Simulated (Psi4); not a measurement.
**SiN2H4F2 (SMILES N[Si](N)(F)F): the HOMO–LUMO gap, rung by rung**

SiN2H4F2 has 9 atoms, charge 0, and is taken as a singlet. SMILES: `N[Si](N)(F)F`. Geometry: optimised at PBE0/def2-TZVP. This is one conformer, not always the lowest.

Quantity: the HOMO–LUMO gap, in eV. The values are calculated.

| level | kind | program | value (eV) | CPU time |
| --- | --- | --- | --- | --- |
| PBE-D4/def2-TZVPP (density fitting) | GGA | Psi4 | 6.43 | 74 s |
| r2SCAN-D4/def2-TZVPP (density fitting) | meta-GGA | Psi4 | 7.54 | 3.1 min |
| B3LYP-D4/def2-TZVPP (density fitting) | global hybrid | Psi4 | 8.17 | 71 s |
| PBE0-D4/def2-TZVPP (density fitting) | global hybrid | Psi4 | 8.82 | 68 s |
| wB97M-V/def2-TZVPP (density fitting) | range-separated hybrid | Psi4 | 12.68 | 4.5 min |

The values span 6.43 to 12.68 eV. Orbital gaps aren't excitation energies; they tend to grow with the share of exact exchange. CPU times are rough (shared hosts): they show what a rung costs within a factor of a few.

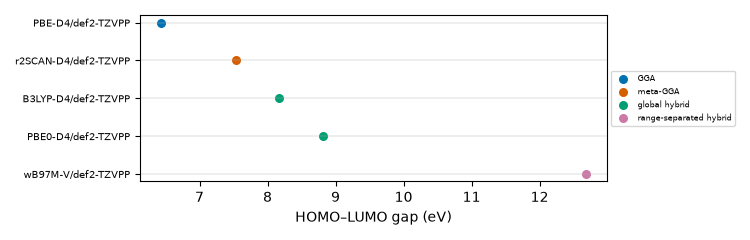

The values of the table, level by level.

Hardware used for the timed runs behind this: 2 threads of AMD EPYC 7R43 (Zen 3). The machines were shared with other jobs.
